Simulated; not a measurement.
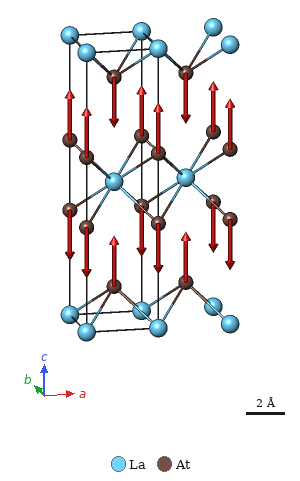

This is a relaxation of crystalline LaAt2 (built on the LaI2-type type) (coarse preliminary run). The starting structure is drawn; red arrows show the displacements (the part carried along by the change of the cell is left out), magnified 30 times.

Style: ball-and-stick. Shown: the conventional cell (2 times the calculation's cell), repeated 2 × 1 × 1 with one cell outlined, slightly off an axis. Lengths and directions refer to the drawn axes.

Case: volume 39.030 Å^3/atom.

Theory: DFT PBEsol, scalar-relativistic, plane waves, PAW.

Input file:
```yaml
crystal:
  lattice:
    - [-1.9562200746, 1.9562200746, 7.6494433765]
    - [1.9562200746, -1.9562200746, 7.6494433765]
    - [1.9562200746, 1.9562200746, -7.6494433765]
  atoms:
    - { symbol: La, position: [0.0, 0.0, 0.0] }
    - { symbol: At, position: [0.3743403532, 0.3743403532, 0.0] }
    - { symbol: At, position: [0.6256596468, 0.6256596468, 0.0] }
basis:
  ecutwfc: 600
  ecutrho_ratio: 5
kpoints:
  mp_grid: { grid: [6, 6, 6] }
hamiltonian:
  xc: pbesol
scf:
  occupations: { method: gaussian, width: 0.05 }
output:
  forces: true
  stress: true
  eigenvalues: true
relax:
  f_tol: 0.04
  max_steps: 40
  cell: { stress_tol: 0.4, fix: [volume] }
```

Atoms of which element are displaced furthest, and by how much?

Answer. Astatine: up to 0.093 Å, against 0.000 Å for lanthanum.

Describe the change and its energy.

Answer. The largest moves relative to the cell, 0.093 Å, are those of At2 and At3. At2 goes along −c. La stays in place. The drawn cell changes at constant volume: a = b 3.912 → 3.982 Å (+1.8 %), c 15.299 → 14.769 Å (−3.5 %). Some distances before and after: La1–At2 3.369 → 3.424 Å. The space group stays I4/mmm (No. 139). After 2 accepted moves (3 points after the start) the energy has fallen by 38.4 meV per cell of the calculation. Largest force component: 0.25 eV/Å at the start, 0.023 eV/Å at the end. Pressure: 1.47 GPa at the start and −0.35 GPa at the end. At 1 point the geometry stayed and the basis and grid were re-selected for the new cell (energy shift of 0.6 meV per cell of the calculation at most each time). The run took of the order of 80 core-seconds on a shared host.

Limits of the set-up: the cutoff lies below the recommended one.
